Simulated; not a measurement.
## 1T-HfS2 bilayer, AA: dipole of the cell against applied field, fitted and tested on a withheld row

System: 1T-HfS2 bilayer, AA, 4 S and 2 Hf in the cell. Cell as run: a = 3.432, b = 3.432, c = 26.344 Å, angles 90.0, 90.0, 120.0°, 6 atoms. From the study “1T-HfS2 bilayer (AA) in a perpendicular field”.

Method: plane-wave DFT, RPBE-D3(BJ), built-in PAW; response to a field along the normal, atoms held. Semilocal functionals give gaps that are too small, and excitons are not included. Spin-orbit coupling is left out, which matters for the bands of elements this heavy. RPBE with D3(BJ) overbinds, and the relaxed cell is some per cent too small.

The table, with one value held back:

```
applied field (V/Å)  dipole of the cell (e·Å)
              -0.25                   -0.1368
              -0.03                   -0.0164
                  0                    0.0000
               0.03                    0.0164
               0.15                         ?
               0.25                    0.1368
```

**Question.** What dipole of the cell should the row at applied field = 0.15 V/Å hold? Fit a suitable law to the other rows.

**Law.** In a weak field the induced dipole is proportional to the field, so the points should lie on a straight line whose intercept is the permanent dipole. In symbols, p = c0 + c1 F, with dipole of the cell in e·Å.

**Fit.** Least squares on 5 rows: the means are 0 for F and 0 for the value; the sums about the means are Sxx = 0.1268 and Sxy = 0.069384. So c1 = Sxy/Sxx = 0.547192 and c0 = 0 − c1 × 0 = 0.

```
applied field (V/Å)  computed       fit  computed − fit
              -0.25   -0.1368  -0.13680         0.00000
              -0.03   -0.0164  -0.01642         0.00002
                  0    0.0000   0.00000         0.00000
               0.03    0.0164   0.01642        -0.00002
               0.25    0.1368   0.13680         0.00000
```

The slope, 0.547 e Å²/V, is the response of the cell; times 14.40 eV Å it is a polarisability volume α of 7.88 Å³. Over the cell's area of 10.2 Å², 4πα/A = 9.71 Å, which in a slab model is d (1 − 1/ε).

**Prediction.** At applied field = 0.15 V/Å the law predicts 0.08208 e·Å. The computed value is 0.0821 e·Å, within one unit of its last digit of the prediction. The row lies between fitted rows, so this is an interpolation. The miss is of the size of the rounding of the printed values.

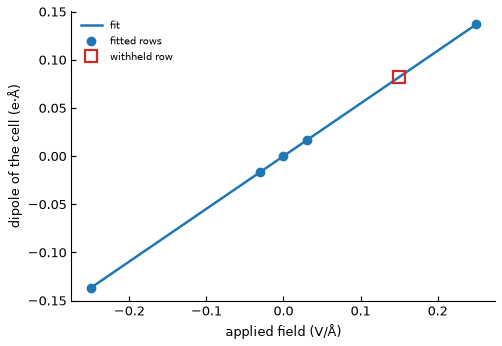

The rows, the fitted law and the withheld row.

Measured cost of this study's runs, whether or not they are used above (RPBE-D3(BJ), HfS2, 6 atoms, k-mesh 18×18×1, cutoff 420 eV), all on 4 threads of Arm Neoverse N1, shared host:

| run | runs | wall time |
| --- | --- | --- |
| SCF, bands and DOS | 2 | 59 to 65 s each |
| SCF and bands | 4 | 46 to 47 s each |

[Logs are printed without paths, hosts, clocks, repeated set-up lines and the standing remarks that a program may print on its own settings, such as how far it seeks lower states.]

[Hosts, paths, dates, database ids (printed as entryN), source tags and the programs' standing remarks are cut or masked in the printed files.]

[Maps of the electrostatic potential energy from the program leave out the sawtooth potential of an applied field or a dipole correction, so their vacuum need not be flat; planar profiles and work functions include it.]
